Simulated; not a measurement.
# YWF3: what a guessed cell relaxes into

The task: take a trial cell of YWF3 to zero force and stress.

Method: DFT PBE, scalar-relativistic, plane waves, PAW.

2 further runs of the same task are left out: 1 that didn't finish, 1 set aside as unsound or not needed.

## (1) Starting point

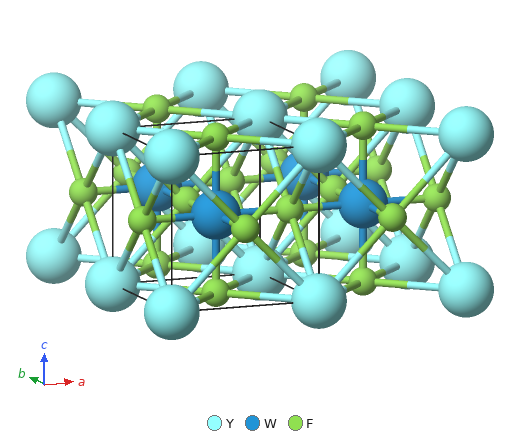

The starting structure, seen slightly off an axis (yttrium teal, tungsten blue, fluorine green). 2×2×1 cells are drawn. Atoms on the faces are drawn again on the opposite ones.

As a file:

```
Y W F
1.0
     4.06360    0.00000    0.00000
     0.00000    4.06360    0.00000
     0.00000    0.00000    4.06360
Y W F
1 1 3
Direct
  0.00000 0.00000 0.00000
  0.50000 0.50000 0.50000
  0.50000 0.50000 0.00000
  0.00000 0.50000 0.50000
  0.50000 0.00000 0.50000
```

The cell is invented: species swapped into a database cell of NaWO3 (Pm-3m, No. 221), with Y on the Na sites and F on the O sites. The dimensions are guesses.

## (2) Probe: one point on a coarse mesh

The input, input.yaml:

```yaml
crystal:
  lattice:
    - [4.06360217, 0.0, 0.0]
    - [0.0, 4.06360217, 0.0]
    - [0.0, 0.0, 4.06360217]
  atoms:
    - { symbol: "Y", position: [0.0, 0.0, 0.0] }
    - { symbol: W, position: [0.5, 0.5, 0.5] }
    - { symbol: F, position: [0.5, 0.5, 0.0] }
    - { symbol: F, position: [0.0, 0.5, 0.5] }
    - { symbol: F, position: [0.5, 0.0, 0.5] }
basis:
  ecutwfc: 420
kpoints:
  mp_grid: { grid: [4, 4, 4] }
hamiltonian:
  xc: pbe
scf:
  occupations: { method: gaussian, width: 0.1 }
  lower_state_search: "off"
output:
  forces: true
  stress: true
  eigenvalues: true
```

Run with:

```sh
> dft run input.yaml --threads 1 --pin off --max-ram 2048MiB --backend cpu --events-out ev --progress --plain --runs-dir out
```

Standard output, shortened:

```text
[...]
SCF converged after 7 iterations
Free energy (F): -16653.865524 eV
[...]
E sigma→0 (E₀):  -16653.849444 eV
Entropy (-TS):   -0.032161 eV (-6.432 meV/atom)
Fermi energy:    14.588209 eV
[...]
--- Forces (eV/Å), atoms counted from 1 ---
  atom   1  Y      0.00000000    -0.00000000     0.00000000
  atom   2  W      0.00000000    -0.00000000     0.00000000
  atom   3  F     -0.00000000     0.00000000     0.00000000
  atom   4  F      0.00000000    -0.00000000    -0.00000000
  atom   5  F      0.00000000    -0.00000000     0.00000000
[...]
--- Stress (GPa, compression-positive) ---
       21.719205       0.000000       0.000000
        0.000000      21.719205       0.000000
        0.000000       0.000000      21.719205
  P = ⅓ Tr σ = 21.7192 GPa (217.192 kbar)
--- Band table (eV; the first three rows and the last of 10) ---
  k-point 0: bands = ["-60.1426", "-29.7971", "-24.6221", "-24.6221", "-24.6221", "-13.6075", "-13.2409", "-13.2409", "-9.7801", "-9.7801", "-9.7801", "4.8017", "4.8017", "4.8017", "5.8437", "5.8437", "5.8437", "6.0036", "6.0036", "6.0036", "12.2212", "12.7519", "12.7519", "12.7519", [...]
[...]
```

Wall time 1.4 s (1 thread of Arm Neoverse V2, shared host); peak memory 0.31 GiB.

The probe gives pressure 21.7 GPa, largest force 0.00 eV/Å, gap on this mesh none (metal). A cheap, loose relaxation comes first.

(Continued in part 2 of 3.)
